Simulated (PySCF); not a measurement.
NMR shielding calculation, with input and output: C4H10OS

The run: NMR shielding calculation of C4H10OS (methyl propyl sulfoxide), SMILES CCC[S@@](C)=O. Method and program: GIAO KT2/pcSseg-1 NMR shielding, non-relativistic, gas phase (PySCF 2.14.0).

The geometry comes from this level: GFN2-xTB, MD frame at 1015.5 fs, 700 K. Figures and captions count atoms from 1; the log counts them from 0 in places.

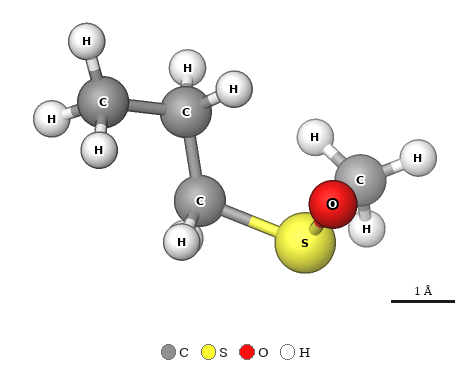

*The structure (ball-and-stick view, seen at a tilt).*

Bond lengths as drawn: C–C 1.47 to 1.53 Å, C–H 0.99 to 1.17 Å, C–S 1.81 to 1.97 Å and O–S 1.43 Å.

## The input
```
{"job": {"kind": "nmr", "xc": "KT2", "basis": "pcSseg-1", "pop": false}, "charge": 0, "multiplicity": 1}
C      2.985197    -0.009488     0.512986
C      2.306242    -1.205324     1.183225
C      1.730046    -2.093023     0.156862
S      0.121844    -2.870931     0.472511
C      0.591739    -4.057907     1.966850
O     -0.589513    -1.781793     1.065119
H      2.288233     0.455642    -0.273613
H      3.390124     0.756232     1.138736
H      3.806421    -0.303631    -0.067658
H      1.520155    -0.784585     1.809493
H      2.994161    -1.660706     1.895596
H      1.223161    -1.455872    -0.667612
H      2.120824    -2.970487    -0.360806
H      0.010937    -4.235955     2.750563
H      1.638196    -3.906723     2.215914
H      0.648910    -5.122849     1.486450
```

The first line tells a small driver script what to run in PySCF; the rest is the geometry in Å.

Hardware: 1 CPU thread, shared host.

Launch command:
```bash
OMP_NUM_THREADS=1 python <driver script> task.json out
```

## What the program printed
```
coarse grid: 13256 points
cycle   1  E = -638.3433110337  dE =  8.028e-01  |g| = 1.071e+00  |ddm| = 3.590e+00
cycle   2  E = -635.6529425974  dE =  2.690e+00  |g| = 3.244e+00  |ddm| = 7.590e+00
cycle   3  E = -638.4853891844  dE = -2.832e+00  |g| = 5.784e-01  |ddm| = 7.361e+00
cycle   4  E = -638.5537987982  dE = -6.841e-02  |g| = 3.398e-01  |ddm| = 1.102e+00
cycle   5  E = -638.5821771113  dE = -2.838e-02  |g| = 6.965e-02  |ddm| = 4.312e-01
cycle   6  E = -638.5832844930  dE = -1.107e-03  |g| = 2.589e-02  |ddm| = 1.083e-01
cycle   7  E = -638.5834575617  dE = -1.731e-04  |g| = 7.493e-03  |ddm| = 3.693e-02
cycle   8  E = -638.5834689177  dE = -1.136e-05  |g| = 2.525e-03  |ddm| = 9.955e-03
cycle   9  E = -638.5834704127  dE = -1.495e-06  |g| = 9.262e-04  |ddm| = 3.543e-03
final grid: 121512 points
cycle  10  E = -638.6528502788  dE = -1.609e-04  |g| = 2.198e-02  |ddm| = 4.768e-02
cycle  11  E = -638.6526228611  dE =  2.274e-04  |g| = 3.723e-02  |ddm| = 4.985e-02
cycle  12  E = -638.6529488038  dE = -3.259e-04  |g| = 3.563e-03  |ddm| = 3.572e-02
cycle  13  E = -638.6529502623  dE = -1.458e-06  |g| = 2.507e-03  |ddm| = 5.947e-03
cycle  14  E = -638.6529516532  dE = -1.391e-06  |g| = 4.676e-04  |ddm| = 3.411e-03
cycle  15  E = -638.6529517056  dE = -5.238e-08  |g| = 6.510e-05  |ddm| = 7.277e-04
cycle  16  E = -638.6529517065  dE = -9.204e-10  |g| = 2.478e-05  |ddm| = 9.259e-05
```

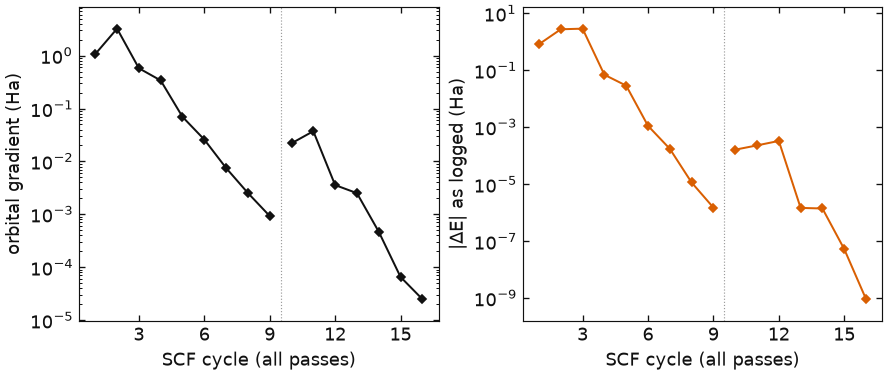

*Convergence of the self-consistent field: orbital gradient and size of the energy change against the SCF cycle. The dotted line marks the change from a coarse to the final integration grid.*

The first 9 cycles use a coarse grid, the final grid takes over at cycle 10, and the field converges after 16 cycles in all.

```
converged SCF energy = -638.6529517065

GIAO shielding tensors (ppm)
atom      isotropic    diamagn.    paramagn.     s11        s22        s33       span
  0 C      164.488     246.606     -82.118    135.044    168.188    190.234     55.190
  1 C      179.860     248.372     -68.512    163.783    180.101    195.696     31.913
  2 C      117.375     263.093    -145.718     87.566    119.215    145.345     57.779
  3 S      152.599    1058.307    -905.707    -39.256    152.549    344.504    383.760
  4 C      147.920     245.240     -97.321    101.797    144.234    197.728     95.931
  5 O      223.559     407.818    -184.258    -45.241    248.649    467.270    512.510
  6 H       29.852      31.046      -1.194     25.795     28.318     35.442      9.647
  7 H       30.487      29.718       0.770     26.090     27.244     38.129     12.039
  8 H       31.212      29.827       1.385     27.259     29.119     37.258      9.998
  9 H       28.928      33.313      -4.386     23.910     28.907     33.966     10.056
 10 H       30.147      28.193       1.953     24.475     28.929     37.036     12.561
 11 H       28.070      33.508      -5.438     23.102     28.340     32.767      9.665
 12 H       28.241      32.594      -4.353     25.361     27.842     31.519      6.157
 13 H       31.565      31.416       0.150     27.985     30.042     36.670      8.685
 14 H       29.385      29.049       0.336     25.055     29.426     33.675      8.620
 15 H       28.965      24.688       4.276     25.931     26.572     34.391      8.460
```

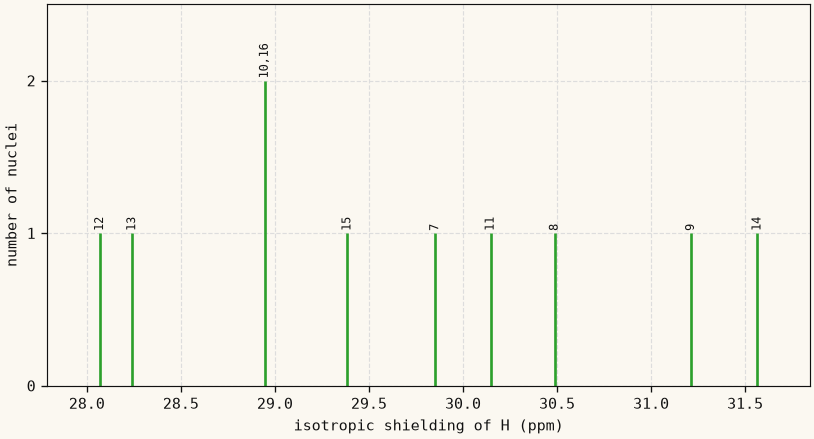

*Isotropic shieldings of the hydrogen nuclei in this fixed geometry, labelled by atom number; shielding grows to the right, so chemical shift grows to the left.*

The least shielded is H12 (28.1 ppm), the most shielded H14 (31.6 ppm).

## Results in brief

| quantity | value |
| --- | --- |
| outcome | converged |
| total energy | −638.652952 hartree |
| HOMO | −5.35 eV |
| LUMO | −0.51 eV |
| dipole moment | 3.07 D |
| isotropic shielding, C | 117.4 to 179.9 ppm |
| isotropic shielding, S | 152.6 ppm |
| isotropic shielding, O | 223.6 ppm |
| isotropic shielding, H | 28.1 to 31.6 ppm |
| wall time | 38 s |
| peak memory | 0.64 GiB |

Hardware: one thread of Arm Neoverse N1. The machine was shared with other jobs.
